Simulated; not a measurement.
# C2H3FN2: molecular dynamics, part 2 of 2

Aim: follow the molecule's vibrations and see whether its bonds hold. The start is relaxed first. Runs: 166 steps of 0.25 fs at constant energy, with velocities drawn for 700 K; 166 steps of 0.5 fs under a Langevin thermostat at 300 K; 166 steps of 1 fs under a Nosé-Hoover thermostat at 200 K. SMILES of the start: NC1(F)C=N1.

RKS PBE-D4/6-31G. The steps go on from the part before.

**9. The log goes on: dynamics from the start**

The log, continued, cut to the lines that bear on the results:

```text
md step    88: t =    44.00 fs  T =   385.9 K  F+E_penalty+E_count = -7806.18369438 eV  E_kin = 0.399008 eV  (26 SCF iters, 3 dispersion substeps)
[...]
md step   107: t =    53.50 fs  T =   292.8 K  F+E_penalty+E_count = -7806.11293735 eV  E_kin = 0.302767 eV  (27 SCF iters, 3 dispersion substeps)
[...]
md step   126: t =    63.00 fs  T =   315.2 K  F+E_penalty+E_count = -7806.18552954 eV  E_kin = 0.325970 eV  (26 SCF iters, 3 dispersion substeps)
[...]
md step   145: t =    72.50 fs  T =   355.7 K  F+E_penalty+E_count = -7806.23487453 eV  E_kin = 0.367781 eV  (27 SCF iters)
[...]
md step   164: t =    82.00 fs  T =   355.1 K  F+E_penalty+E_count = -7806.22967498 eV  E_kin = 0.367207 eV  (27 SCF iters, 3 dispersion substeps)
[...]
md step   165: t =    82.50 fs  T =   333.8 K  F+E_penalty+E_count = -7806.23511597 eV  E_kin = 0.345222 eV  (27 SCF iters, 3 dispersion substeps)
[...]
md step   166: t =    83.00 fs  T =   306.8 K  F+E_penalty+E_count = -7806.23950193 eV  E_kin = 0.317289 eV  (25 SCF iters, 3 dispersion substeps)
Total energy: -7806.23952072 eV, -286.8740111271 hartree
Atom 0 at    -0.703991     0.206957     1.118366 Å, force     0.176684     0.245061     0.830376 eV/Å
Atom 1 at     0.201559     0.196670     0.083039 Å, force     0.871965     0.611316    -0.324030 eV/Å
Atom 2 at     1.555464    -0.186394     0.403703 Å, force     0.494830    -0.215020     0.739743 eV/Å
Atom 3 at    -0.058640    -0.012069    -1.284371 Å, force    -0.461320     0.632770    -1.646993 eV/Å
Atom 4 at     0.264921     1.247084    -1.090670 Å, force    -0.493798    -0.666232     0.465978 eV/Å
Atom 5 at    -0.501152     0.861536     1.885448 Å, force    -0.073380     0.140696    -0.302716 eV/Å
Atom 6 at    -0.798076    -0.727815     1.497751 Å, force    -0.517802    -0.517519     0.241598 eV/Å
Atom 7 at    -0.312981    -0.624217    -2.141950 Å, force     0.002820    -0.231071    -0.003956 eV/Å
Dipole moment:    -0.327762    -0.442467     0.194876 e Å
```

It took 4.1 min on 1 thread of an x86-64 CPU, shared host; peak memory 0.13 GiB.

**10. Frames and traces**

The trajectory, every 12 steps (energies from step 0):

```csv
time (fs),T (K),potential energy change (meV/atom)
0.0,262,0.0
6.0,138,20.5
12.0,187,18.9
18.0,234,20.6
24.0,223,20.9
30.0,216,23.6
36.0,284,23.0
42.0,459,21.5
48.0,336,34.0
54.0,276,39.3
60.0,214,38.2
66.0,306,31.2
72.0,356,22.3
78.0,346,25.3
83.0,307,21.1
```

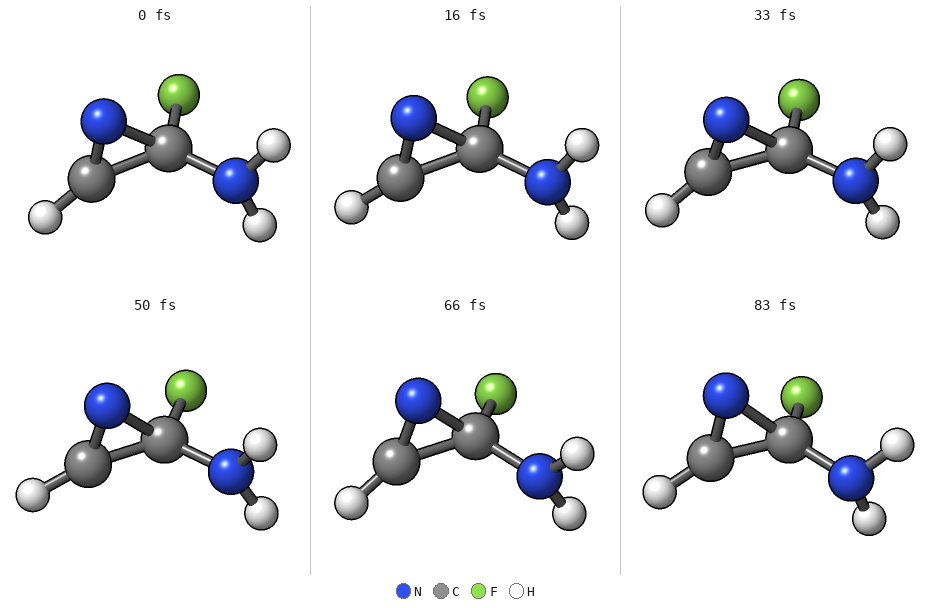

Six frames of the run, seen from a chosen angle. Sticks join atoms within a bonding distance in each frame.

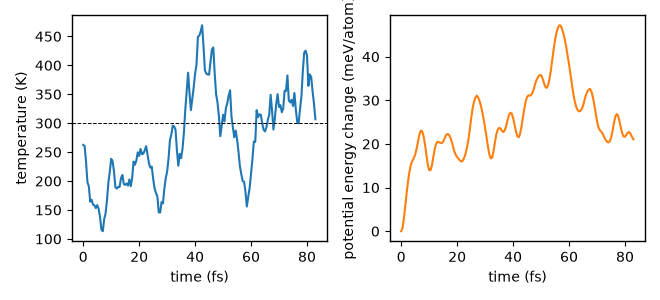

Traces against time; each panel has its own scale. The dashed line is the set temperature.

**11. Positions and forces**

Extended XYZ, with forces in eV/Å:

```xyz
8
time_fs=10.5 T=234 dE=0.1121
N    -0.517    0.118    1.151    0.430   -0.030   -0.016
C     0.313    0.073    0.023   -0.855   -0.121   -0.344
F     1.723   -0.142    0.249    0.111    0.042    0.296
C    -0.110   -0.274   -1.334    1.011    0.139    0.304
N     0.119    1.008   -1.221   -0.297   -0.074    0.389
H    -0.443    0.925    1.774    0.072    0.011   -0.245
H    -0.676   -0.756    1.664    0.029    0.129   -0.338
H    -0.092   -1.000   -2.142   -0.501   -0.095   -0.045
8
time_fs=21.0 T=246 dE=0.1296
N    -0.506    0.130    1.206   -0.101   -0.840   -0.633
C     0.250    0.086    0.036    1.050   -0.215    1.114
F     1.713   -0.166    0.291   -0.502    0.230    0.107
C    -0.034   -0.263   -1.322   -0.248    0.257   -0.058
N     0.105    1.037   -1.156   -0.175   -0.425   -0.195
H    -0.447    0.980    1.768   -0.025   -0.290    0.036
H    -0.691   -0.779    1.680    0.188    1.100   -0.300
H    -0.094   -1.027   -2.095   -0.186    0.184   -0.070
8
time_fs=31.0 T=271 dE=0.1551
N    -0.508    0.139    1.191   -1.017   -0.978    1.360
C     0.259    0.054    0.070    1.198    0.188   -0.575
F     1.681   -0.184    0.329    0.326    0.163    0.307
C     0.014   -0.240   -1.325   -1.509   -0.223    0.177
N     0.055    1.043   -1.113    0.409    0.144   -0.047
H    -0.453    0.967    1.797    0.096   -0.140   -0.519
H    -0.701   -0.732    1.735    0.193    0.788   -0.674
H    -0.283   -0.938   -2.108    0.304    0.059   -0.029
8
time_fs=41.5 T=452 dE=0.1741
N    -0.520    0.144    1.161    0.137    0.372   -0.532
C     0.341    0.037    0.045   -2.360    0.215    0.125
F     1.662   -0.194    0.399    1.535   -0.101   -0.137
C    -0.064   -0.173   -1.354   -0.158   -0.203    0.353
N     0.040    1.097   -1.089    0.595   -0.104    0.110
H    -0.520    1.081    1.574   -0.201   -0.435    0.129
H    -0.813   -0.641    1.743    0.315    0.154   -0.300
H    -0.354   -0.802   -2.205    0.137    0.103    0.250
8
time_fs=52.0 T=348 dE=0.2627
N    -0.536    0.158    1.113   -0.502   -0.368    0.003
C     0.303    0.045    0.022    0.205    1.178    1.151
F     1.695   -0.207    0.491   -0.815   -0.021   -1.338
C    -0.166   -0.098   -1.339    1.093    0.020   -1.026
N     0.101    1.162   -1.082    0.119   -0.842    0.284
H    -0.726    1.067    1.519    0.136   -0.032    0.070
H    -0.720   -0.674    1.655   -0.100   -0.011    0.299
H    -0.377   -0.676   -2.255   -0.136    0.074    0.556
8
time_fs=62.0 T=323 dE=0.2392
N    -0.579    0.148    1.086   -0.876    1.125    0.849
C     0.283    0.133    0.035    1.045   -0.562   -0.691
F     1.690   -0.228    0.492   -1.269    0.343   -1.119
C    -0.157   -0.044   -1.362    0.687   -0.470    0.190
N     0.167    1.197   -1.064   -0.142   -0.295   -0.115
H    -0.783    1.042    1.546    0.172   -0.362   -0.065
H    -0.689   -0.678    1.644   -0.063   -0.480    0.308
H    -0.551   -0.672   -2.201    0.446    0.702    0.643
8
time_fs=72.5 T=356 dE=0.1732
N    -0.650    0.172    1.118    0.871    1.231   -0.978
C     0.310    0.201    0.049   -1.529   -0.817    0.140
F     1.618   -0.212    0.448    0.349    0.096   -0.108
C    -0.093   -0.011   -1.356   -0.218   -0.594    0.941
N     0.221    1.213   -1.071    0.227    1.145   -0.077
H    -0.652    0.952    1.789    0.153   -0.184   -0.357
H    -0.683   -0.724    1.557   -0.200   -0.918    0.529
H    -0.581   -0.583   -2.145    0.348    0.042   -0.089
8
time_fs=83.0 T=307 dE=0.1686
N    -0.704    0.207    1.118    0.177    0.245    0.830
C     0.202    0.197    0.083    0.872    0.611   -0.324
F     1.556   -0.186    0.404    0.495   -0.215    0.740
C    -0.059   -0.012   -1.284   -0.461    0.633   -1.647
N     0.265    1.247   -1.091   -0.494   -0.666    0.466
H    -0.501    0.862    1.885   -0.073    0.141   -0.303
H    -0.798   -0.728    1.498   -0.518   -0.517    0.242
H    -0.313   -0.624   -2.142    0.003   -0.231   -0.004
```

On run 2: Against a set 300 K the second half averages 324 K with a spread of 66 K. The bonds all hold.

**12. Run 3**

166 steps of 1 fs under a Nosé-Hoover thermostat at 200 K, starting from the last frame of an earlier run, with new velocities.

input.yaml reads:

```yaml
crystal:
  periodic: [false, false, false]
  atoms:
    - { symbol: "N", position_ang: [-0.703991, 0.206957, 1.118366] }
    - { symbol: C, position_ang: [0.201559, 0.19667, 0.083039] }
    - { symbol: F, position_ang: [1.555464, -0.186394, 0.403703] }
    - { symbol: C, position_ang: [-0.05864, -0.012069, -1.284371] }
    - { symbol: "N", position_ang: [0.264921, 1.247084, -1.09067] }
    - { symbol: H, position_ang: [-0.501152, 0.861536, 1.885448] }
    - { symbol: H, position_ang: [-0.798076, -0.727815, 1.497751] }
    - { symbol: H, position_ang: [-0.312981, -0.624217, -2.14195] }
basis:
  gaussian: { orbitals: "6-31G" }
hamiltonian:
  xc: pbe
  dispersion: d4
md:
  timestep: 1.0
  n_steps: 166
  ensemble: nvt_nose_hoover
  temperature: 200.0
  initial_velocities: maxwell_boltzmann
  seed: 648210
```

Command:

```console
$ dft run input.yaml --threads 1 --pin off --max-ram 2048MiB --backend cpu --events-out ev --progress --plain --runs-dir out
```

The log of the run, cut to the lines that bear on the results:

```text
Warning: RAYON_NUM_THREADS=1 ignored (pool sized by the plan → 1); use --threads N
[...]
[... 1 set-up line as earlier in the session ...]
[...]
760 factors; integrals over basis functions are off by at most 1.7e-4 eV
[...]
mean field -7806.10838555 eV, -286.8691919986 hartree, gradient 5.3e-5 eV, S^2 0.000000; 0 other end points of the search recorded, 0 dependent functions left out
[...]
reference -7806.10840451 eV, -286.8691926954 hartree; 19, 19 occupied and 32, 32 virtual orbitals, 760 factors
md step     0: t =     0.00 fs  T =   200.0 K  F+E_penalty+E_count = -7806.23949623 eV  E_kin = 0.155112 eV  conserved = -7806.08438423 eV  (24 SCF iters)
[...]
md step    20: t =    20.00 fs  T =   226.2 K  F+E_penalty+E_count = -7806.25712349 eV  E_kin = 0.175404 eV  conserved = -7806.08134669 eV  (26 SCF iters, 3 dispersion substeps)
[...]
md step    40: t =    40.00 fs  T =   151.2 K  F+E_penalty+E_count = -7806.20212158 eV  E_kin = 0.117256 eV  conserved = -7806.08303904 eV  (26 SCF iters, 3 dispersion substeps)
[...]
md step    60: t =    60.00 fs  T =   220.0 K  F+E_penalty+E_count = -7806.25641898 eV  E_kin = 0.170630 eV  conserved = -7806.08314590 eV  (27 SCF iters, 3 dispersion substeps)
[...]
md step    80: t =    80.00 fs  T =   121.8 K  F+E_penalty+E_count = -7806.17985662 eV  E_kin = 0.094494 eV  conserved = -7806.08087094 eV  (27 SCF iters, 3 dispersion substeps)
md step    81: t =    81.00 fs  T =   128.6 K  F+E_penalty+E_count = -7806.18634268 eV  E_kin = 0.099740 eV  conserved = -7806.08204172 eV  (26 SCF iters, 3 dispersion substeps)
```

**13. More of the same log: dynamics from the last frame of an earlier run**

Output, continued, cut to the lines that bear on the results:

```text
md step    82: t =    82.00 fs  T =   139.8 K  F+E_penalty+E_count = -7806.19584565 eV  E_kin = 0.108460 eV  conserved = -7806.08275703 eV  (25 SCF iters, 3 dispersion substeps)
[...]
md step   103: t =   103.00 fs  T =   271.2 K  F+E_penalty+E_count = -7806.29906845 eV  E_kin = 0.210302 eV  conserved = -7806.08176830 eV  (26 SCF iters, 3 dispersion substeps)
[...]
md step   124: t =   124.00 fs  T =   144.0 K  F+E_penalty+E_count = -7806.20359197 eV  E_kin = 0.111703 eV  conserved = -7806.08105317 eV  (25 SCF iters, 3 dispersion substeps)
[...]
md step   145: t =   145.00 fs  T =   231.5 K  F+E_penalty+E_count = -7806.28103963 eV  E_kin = 0.179511 eV  conserved = -7806.08524007 eV  (27 SCF iters, 3 dispersion substeps)
[...]
Total energy: -7806.22737655 eV, -286.8735648373 hartree
Atom 0 at    -0.680886     0.222957     1.141193 Å, force    -1.476999    -2.465068     0.045896 eV/Å
Atom 1 at     0.202479     0.126556     0.096397 Å, force     0.472345     1.354346    -0.552163 eV/Å
Atom 2 at     1.560356    -0.175355     0.419205 Å, force     0.520356    -0.347807     0.533188 eV/Å
Atom 3 at    -0.050008     0.008212    -1.322822 Å, force    -0.458882     0.349492     0.163388 eV/Å
Atom 4 at     0.263475     1.261568    -1.108778 Å, force    -0.338639    -0.983541     0.219664 eV/Å
Atom 5 at    -0.559846     0.812242     1.951602 Å, force     0.439929     0.435718    -0.040504 eV/Å
Atom 6 at    -1.224912    -0.666852     1.358348 Å, force     0.727246     1.495749    -0.312519 eV/Å
Atom 7 at    -0.334417    -0.673755    -2.127439 Å, force     0.114644     0.161111    -0.056950 eV/Å
Dipole moment:    -0.497858    -0.472735     0.211755 e Å
```

It took 4.5 min on 1 thread of an x86-64 CPU, shared host; peak memory 0.13 GiB.

**14. What the atoms did**

The trajectory, every 12 steps (energies from step 0):

| time (fs) | T (K) | potential energy change (meV/atom) | conserved energy change (meV/atom) |
| --- | --- | --- | --- |
| 0.0 | 200 | 0.0 | 0.00 |
| 12.0 | 172 | 3.4 | 0.68 |
| 24.0 | 229 | -2.6 | 0.25 |
| 36.0 | 209 | -1.0 | 0.06 |
| 48.0 | 180 | 2.3 | 0.66 |
| 60.0 | 220 | -2.1 | 0.15 |
| 72.0 | 259 | -5.9 | 0.27 |
| 84.0 | 141 | 5.6 | 0.45 |
| 96.0 | 219 | -2.5 | 0.12 |
| 108.0 | 179 | 1.2 | 0.18 |
| 120.0 | 158 | 3.2 | 0.47 |
| 132.0 | 279 | -9.5 | -0.19 |
| 144.0 | 216 | -3.4 | 0.12 |
| 156.0 | 129 | 5.1 | 0.56 |
| 166.0 | 161 | 1.5 | 0.52 |

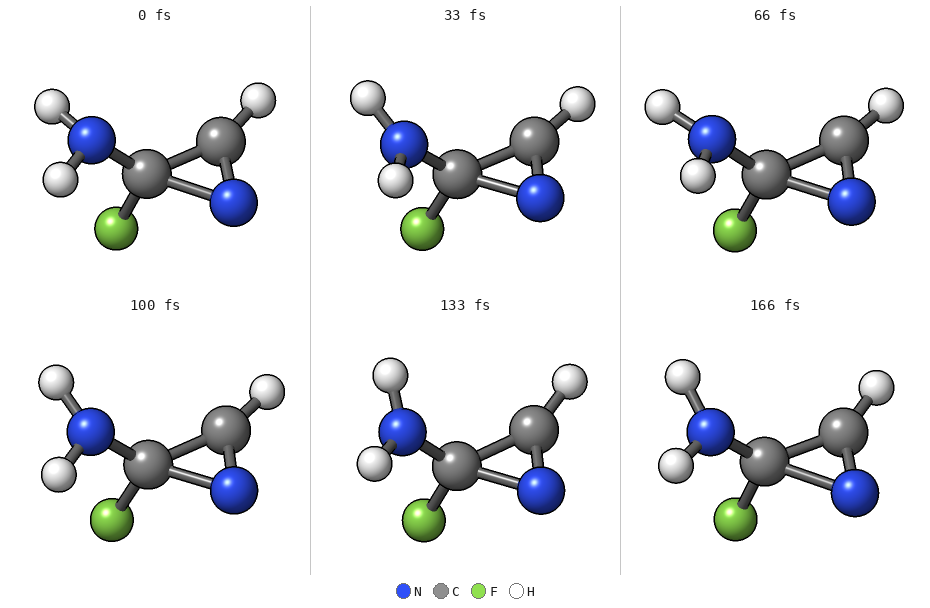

Six frames of the run, seen from a chosen angle. Sticks join atoms within a bonding distance in each frame.

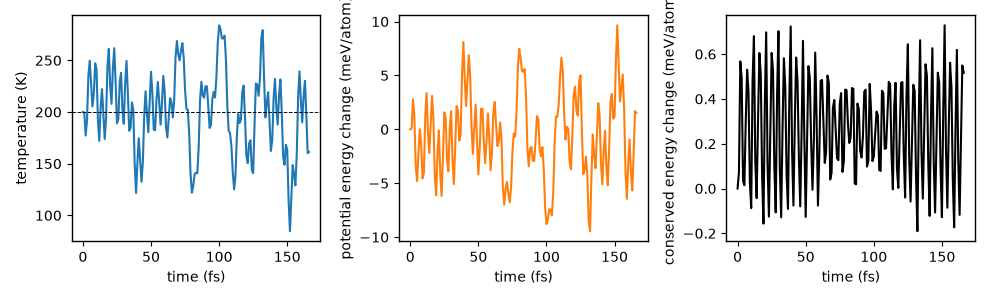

Traces against time; each panel has its own scale. The dashed line is the set temperature.

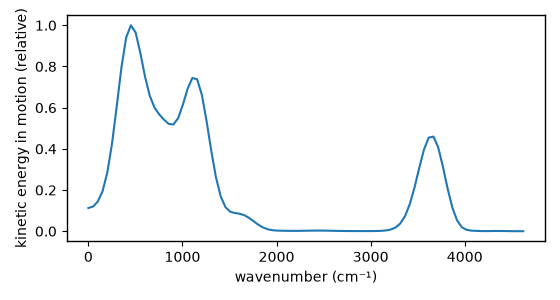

Power spectrum of the mass-weighted velocities; a run of 166 fs resolves no finer than about 400 cm⁻¹.

Maxima of the velocity power spectrum (cm⁻¹, relative height; resolution about 400 cm⁻¹): 450 (100), 1110 (74), 3670 (46).

**15. Frames from the trajectory**

Positions (Å) and forces (eV/Å):

```xyz
8
time_fs=21.0 T=208 dE=-0.0010
N    -0.638    0.229    1.155   -0.473   -2.916   -1.728
C     0.224    0.165    0.070   -0.110    0.364   -0.615
F     1.574   -0.216    0.462   -0.067    0.157   -0.416
C    -0.069    0.015   -1.389    0.295   -0.235    1.164
N     0.190    1.252   -1.085    0.151   -0.048    0.472
H    -0.742    0.998    1.737    0.085    2.013    1.124
H    -1.023   -0.658    1.511    0.247    0.593   -0.213
H    -0.209   -0.587   -2.292   -0.130    0.071    0.212
8
time_fs=42.0 T=154 dE=0.0360
N    -0.663    0.246    1.055   -0.105    2.092    1.227
C     0.263    0.137    0.052   -0.349   -0.389   -0.167
F     1.600   -0.217    0.453    0.143    0.056   -0.096
C    -0.061    0.006   -1.360   -0.017    0.065    0.707
N     0.152    1.248   -0.982    0.360   -0.245   -1.145
H    -0.655    1.175    1.540   -0.146   -1.074   -0.397
H    -1.107   -0.489    1.561   -0.042   -0.883    0.151
H    -0.403   -0.664   -2.146    0.157    0.377   -0.280
8
time_fs=62.0 T=175 dE=0.0202
N    -0.737    0.225    1.099    0.719    2.203    1.166
C     0.219    0.176    0.094    0.434   -0.469   -1.260
F     1.625   -0.211    0.420   -1.075    0.231    0.265
C    -0.080    0.000   -1.334    0.311    0.306   -0.185
N     0.225    1.232   -1.049   -0.119    0.127    0.695
H    -0.693    1.111    1.696   -0.126   -1.331   -0.953
H    -0.895   -0.589    1.675   -0.039   -0.622    0.001
H    -0.270   -0.482   -2.293   -0.106   -0.445    0.270
8
time_fs=83.0 T=141 dE=0.0427
N    -0.634    0.206    1.135   -1.945   -1.910    0.857
C     0.194    0.191    0.065    0.820    0.661   -0.550
F     1.512   -0.183    0.430    1.580   -0.463    0.303
C    -0.050   -0.004   -1.339   -0.419    0.163    0.038
N     0.268    1.245   -1.078   -0.510   -0.423   -0.162
H    -0.671    0.920    1.846    0.341    0.444   -0.072
H    -0.862   -0.757    1.490    0.031    1.264   -0.271
H    -0.300   -0.696   -2.142    0.104    0.263   -0.142
8
time_fs=104.0 T=274 dE=-0.0639
N    -0.684    0.239    1.122   -0.047   -1.240   -1.157
C     0.229    0.156    0.055   -0.064    0.372   -0.050
F     1.603   -0.202    0.482   -0.838    0.241   -0.502
C    -0.093    0.010   -1.377    0.430    0.072    1.081
N     0.205    1.252   -1.086    0.148   -0.526    0.130
H    -0.429    0.772    1.925    0.472    0.891    0.591
H    -1.144   -0.632    1.397   -0.016    0.000   -0.220
H    -0.300   -0.630   -2.239   -0.085    0.191    0.127
8
time_fs=124.0 T=144 dE=0.0359
N    -0.688    0.224    1.051    1.887    1.845    1.144
C     0.281    0.155    0.065   -1.244   -0.117    0.005
F     1.601   -0.189    0.460    0.216   -0.071    0.195
C    -0.097   -0.012   -1.304    0.033    0.990   -1.002
N     0.202    1.245   -1.047    0.282   -0.674   -0.283
H    -0.438    0.829    1.837   -0.216   -0.010   -0.087
H    -1.361   -0.446    1.278   -1.075   -1.672   -0.059
H    -0.497   -0.538   -2.168    0.117   -0.290    0.087
8
time_fs=145.0 T=231 dE=-0.0415
N    -0.651    0.170    1.158   -0.667    0.560   -0.205
C     0.207    0.200    0.072    0.474   -0.535    0.467
F     1.576   -0.177    0.435   -0.291    0.051   -0.143
C    -0.114    0.001   -1.330    0.572    0.668    0.176
N     0.288    1.238   -1.096   -0.713   -0.655    0.024
H    -0.785    0.971    1.780    0.432   -0.161   -0.228
H    -1.366   -0.548    1.250    0.265   -0.025   -0.202
H    -0.315   -0.644   -2.188   -0.072    0.097    0.112
8
time_fs=166.0 T=161 dE=0.0121
N    -0.681    0.223    1.141   -1.477   -2.465    0.046
C     0.203    0.127    0.096    0.472    1.354   -0.552
F     1.560   -0.175    0.419    0.520   -0.348    0.533
C    -0.050    0.008   -1.323   -0.459    0.349    0.163
N     0.264    1.262   -1.109   -0.339   -0.984    0.220
H    -0.560    0.812    1.952    0.440    0.436   -0.041
H    -1.225   -0.667    1.358    0.727    1.496   -0.312
H    -0.334   -0.674   -2.127    0.115    0.161   -0.057
```

Reading of run 3. Against a set 200 K the second half averages 196 K with a spread of 42 K. The conserved energy strays from its start by at most 0.73 meV/atom, 3.7 % of the mean kinetic energy, fair for a step of 1 fs. The bonds all hold.

**16. Outcome**

What follows sums up all 2 parts.

```
                                     quantity                                    value
                      relaxation of the start                 19 moves, 1.135 eV lower
                                run 1: length                     166 steps of 0.25 fs
      run 1: temperature, first and last step                            700 and 462 K
              run 1: temperature, second half            mean 339 K, from 208 to 467 K
         run 1: potential energy, second half  +35 meV/atom from this run's first step
    run 1: largest change of the total energy                            0.09 meV/atom
                run 1: bonds formed or broken                                        0
                                run 2: length                      166 steps of 0.5 fs
      run 2: temperature, first and last step                            262 and 307 K
              run 2: temperature, second half            mean 324 K, from 156 to 469 K
         run 2: potential energy, second half  +30 meV/atom from this run's first step
                run 2: bonds formed or broken                                        0
                                run 3: length                        166 steps of 1 fs
      run 3: temperature, first and last step                            200 and 161 K
              run 3: temperature, second half             mean 196 K, from 85 to 284 K
         run 3: potential energy, second half   -1 meV/atom from this run's first step
run 3: largest change of the conserved energy                            0.73 meV/atom
                run 3: bonds formed or broken                                        0
```

**Reading.** Mean temperatures of the second halves: 339 K, 324 K, 196 K. No bond formed or broke in any run. 166 fs on 8 atoms is far too short and small for converged averages. The nuclei move classically, without zero-point motion, which matters most for hydrogen. The basis is very small, so the numbers are rough.
